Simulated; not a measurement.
# Ca on Ni(111): the work function

The potential energy of an electron, averaged over planes parallel to the surface, for a clean slab of Ni(111) and one with Ca on its upper face (PBE). Zero is each slab's Fermi level.

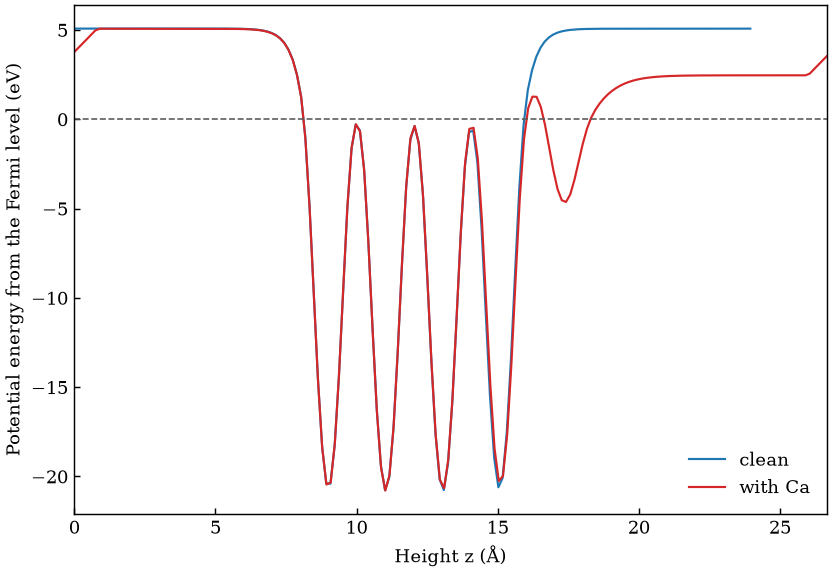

There is one Ca atom to 21.5 Å² of surface. Ca lowers the work function of the covered face from 5.07 to 2.46 eV; the bare lower face of the same slab stays at 5.07 eV. A drop means that the layer carries a dipole with its positive end outwards, of 0.31 e Å for each adsorbate. The slopes at the cell's edges are the counter-step of the dipole correction.

Unless a measurement is named, the values are calculated.

What the underlying runs cost (PBE, spin-polarised, cutoff 420 eV), all on 4 threads of Arm Neoverse V1, shared host:

| run | formula | atoms | k-mesh | wall time |
| --- | --- | --- | --- | --- |
| relaxation of atoms | Ni | 4 | 12×12×1 | 28 s |
| relaxation of atoms and DOS | CaNi16 | 17 | 6×6×1 | 10 min |
